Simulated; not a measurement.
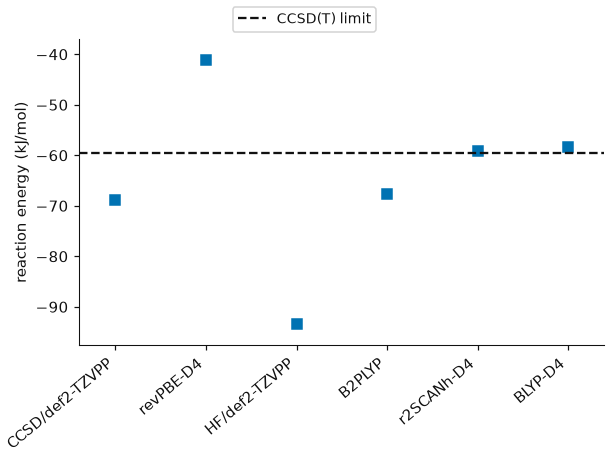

Electronic reaction energy of C₂H₉SbSi ([CH3][Sb]([CH3])[SiH3]) + Si₂H₄O₂ (O[Si]O[SiH3]) [singlet] → Si₃H₆O₂ ([SiH3]O[Si]O[SiH3]) [singlet] + C₂H₇Sb ([CH3][SbH][CH3]) (SMILES in brackets) at several levels (functionals in def2-TZVPP unless a basis is named), isolated molecules at PBE0-D4 triple-zeta geometries, minima by their frequencies, no zero-point or thermal terms. The line is frozen-core CCSD(T) at the basis limit (MP2 extrapolated from triple and quadruple zeta, plus CCSD(T) less MP2 in a smaller set). B2PLYP holds a correlation term that converges slowly with the basis, so part of the distance to the limit is basis error. No dispersion term is added to B2PLYP. The distance of CCSD/def2-TZVPP to the limit includes basis error. Core potentials past Kr. The limit lies 4.6 kJ/mol from CCSD(T)/def2-TZVPP, so the line itself is uncertain by a part of that.

Which level comes closest to the line (CCSD(T) limit), and which misses most?

Closest r2SCANh-D4 (−59.1 kJ/mol), against −59.5 kJ/mol; farthest HF/def2-TZVPP (−93.5 kJ/mol).

Give the values.

```
          level  kJ/mol  less CCSD(T) limit
CCSD/def2-TZVPP   −68.8                −9.3
      revPBE-D4   −41.2                18.3
  HF/def2-TZVPP   −93.5               −34.0
         B2PLYP   −67.7                −8.2
     r2SCANh-D4   −59.1                 0.4
        BLYP-D4   −58.5                 1.0
  CCSD(T) limit   −59.5                 0.0
```

Known limits of this run: outer-core shells are correlated without core-valence functions, which makes the correlated values less sure; spin-orbit coupling is left out, and with Sb it can shift these values; one conformer of each flexible molecule.
